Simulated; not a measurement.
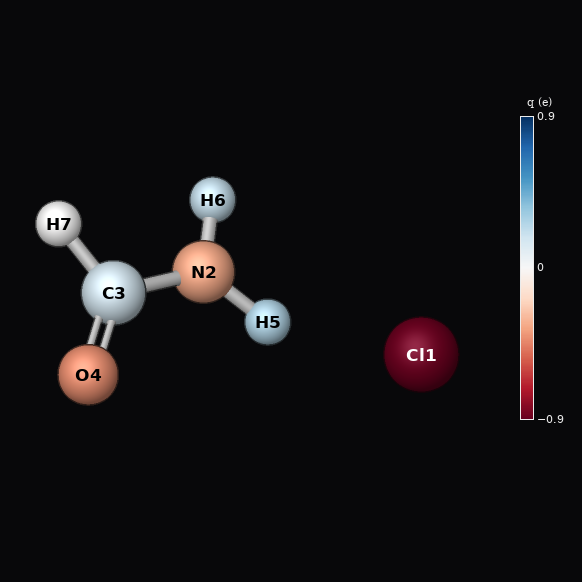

Atoms are coloured by their Mulliken charges. The species has charge −1 and is a spin singlet. The computed structure is the end point of a PBE0-D4/def2-TZVPD optimisation. Level of theory: RKS PBE0-D4/def2-TZVP.

Question: Which atom carries the highest charge (most positive or least negative)?

Answer: H5 (0.26 e).

Question: And the lowest?

Answer: Cl1 (−0.88 e).

List the Mulliken charges.

| atom | value (e) |
| --- | --- |
| Cl1 | −0.88 |
| N2 | −0.34 |
| C3 | 0.16 |
| O4 | −0.41 |
| H5 | 0.26 |
| H6 | 0.21 |
| H7 | 0.00 |

Mulliken values depend strongly on the basis set and can even reverse the polarity of a bond.

The PBE0-D4/def2-TZVP vibrational analysis behind this (7 atoms in its input) took 38 s of wall time on 4 threads of Arm Neoverse V1. The host was shared with other jobs. The program was a development build.
